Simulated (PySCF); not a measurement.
**C₂H₈Si₂ (cyclo-(H2SiCH2)2): density, localisation and related maps**

Input

```
{"job": {"kind": "uv", "xc": "CAM-B3LYP", "basis": "def2-SVPD", "ip": false, "nstates": 10}, "charge": 0, "multiplicity": 1}
Si     0.717741    -0.528648     0.992876
H      1.943218     0.086522     1.590865
H      0.436585    -1.818213     1.697987
C      0.778534    -0.687042    -0.906069
Si    -0.680847     0.536686    -0.985483
H     -1.911711    -0.018072    -1.630623
H     -0.337469     1.835767    -1.643507
C     -0.777570     0.651649     0.915243
H      0.549148    -1.695935    -1.282457
H      1.708866    -0.347685    -1.385547
H     -0.609160     1.655667     1.332810
H     -1.701865     0.246562     1.354898
```

Run with:

```sh
OMP_NUM_THREADS=1 python probes_run.py task.json out
```

Geometry: PBE0-D3(BJ)/def2-SVP.

Level of theory: PySCF 2.14.0, CAM-B3LYP/def2-SVPD, SCF density, gas phase.

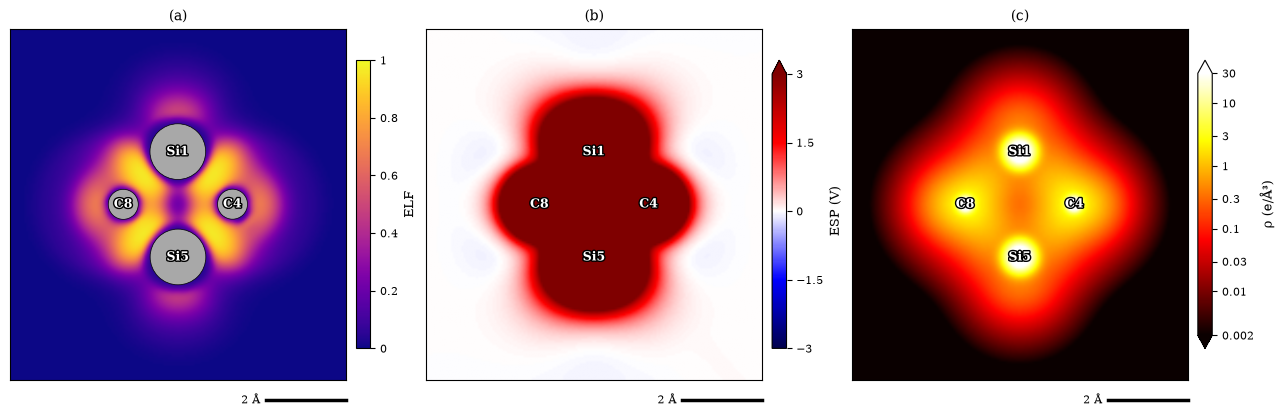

Figure 1. (a) ELF; (b) molecular electrostatic potential; (c) electron density on the plane of atoms C4, Si5 and C8. Grey discs cover the atomic cores in the ELF map.

Read the bonding off the picture.

The section cuts through Si and C sites. C–Si (1.91 Å): ρ is about 0.91 e/Å³ halfway; the ELF peaks at about 0.95 between the atoms: localised, covalent bonding. The potential has no marked negative region in this plane.

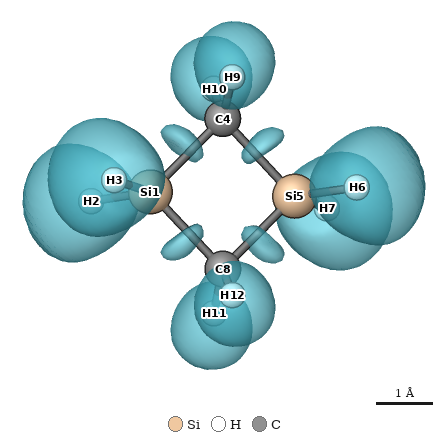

Figure 2. Isosurface of the ELF at 0.9 (cyan), seen at a tilt. Core shells and regions of very low density are left out.

Where are the electrons localised?

The surface consists of four regions between bonded C–Si atoms (shared pairs) and eight regions around hydrogen nuclei. Profiles from the grid: C–H (1.10 Å): the ELF climbs to about 1 towards the hydrogen, as it does in any bond to H: a covalent bond by its length.

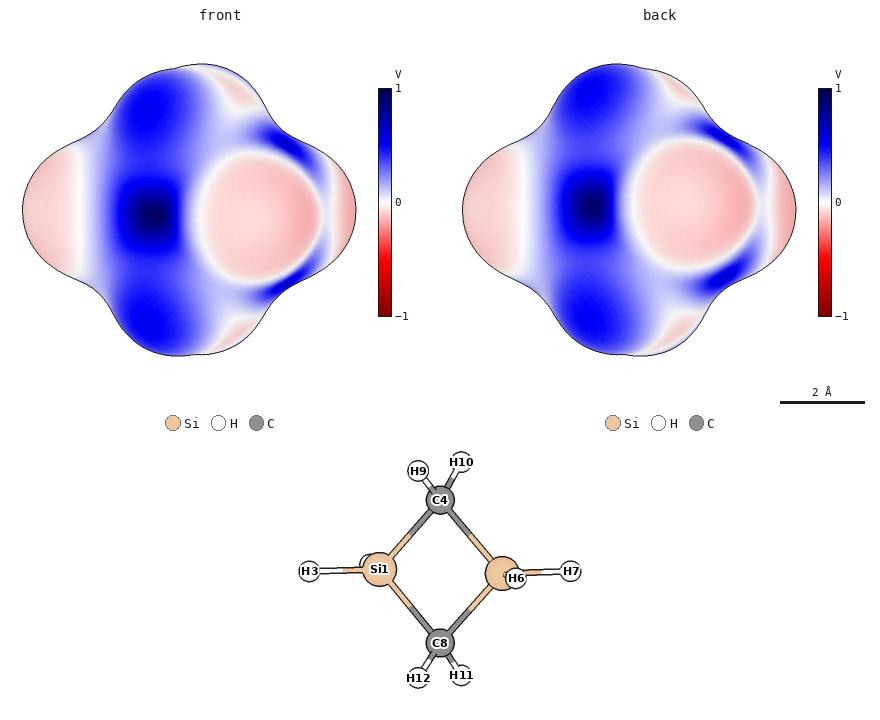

Figure 3. The molecular electrostatic potential painted on the density surface at 0.001 e/bohr³, seen from the front and from behind; red is negative and blue positive. The bare structure is drawn below in the same view.

Where is the surface potential most negative and most positive?

The most negative region (about −0.1 V) lies over H2, H3, H6 and H7, the most positive (about +0.9 V) over Si1 and Si5.

What dipole moment does the calculation give?

Its dipole moment is 0.04 D.

The TDDFT CAM-B3LYP/def2-SVPD run behind this (12 atoms in its input) took 8.3 s of wall time on one thread of AMD EPYC 9R45, with a peak memory of 0.73 GiB. The host was shared, so the time is rough.
